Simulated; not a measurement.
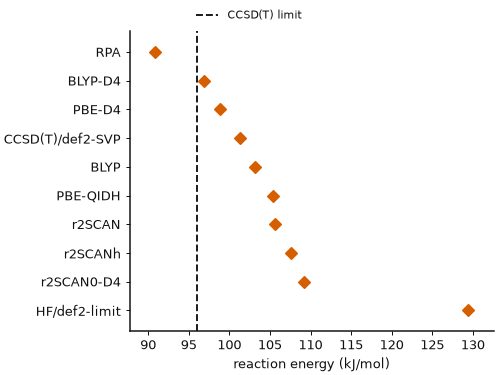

Electronic reaction energy of InHClF ([F][InH][Cl]) + CH₅N (CN) → CH₅FInN (C[NH][InH][F]) + HCl (Cl) (SMILES in brackets) at several levels (functionals in def2-TZVPP unless a basis is named), isolated molecules at PBE0-D4 triple-zeta geometries, minima by their frequencies, no zero-point or thermal terms. The line is frozen-core CCSD(T) at the basis limit (MP2 extrapolated from triple and quadruple zeta, plus CCSD(T) less MP2 in a smaller set). RPA and PBE-QIDH hold a correlation term that converges slowly with the basis, so part of the distance to the limit is basis error. No dispersion term is added to BLYP, PBE-QIDH, r2SCAN and r2SCANh. The distance of CCSD(T)/def2-SVP to the limit includes basis error. Core potentials past Kr.

Question: Which level comes closest to the line (CCSD(T) limit), and which misses most?

Answer: Closest BLYP-D4 (96.9 kJ/mol), against 96.0 kJ/mol; farthest HF/def2-limit (129.5 kJ/mol).

Question: What do zero-point energy and temperature add?

Answer: Zero-point change −12.5 kJ/mol; at 298.15 K and 1 bar the CCSD(T) limit plus thermal terms gives an enthalpy of reaction of 86.4 and a free energy of 90.6 kJ/mol (harmonic PBE0-D4 modes, ideal gas).

Note: outer-core shells are correlated without core-valence functions, which makes the correlated values less sure; spin-orbit coupling is left out, and with In it can shift these values; one conformer of each flexible molecule.
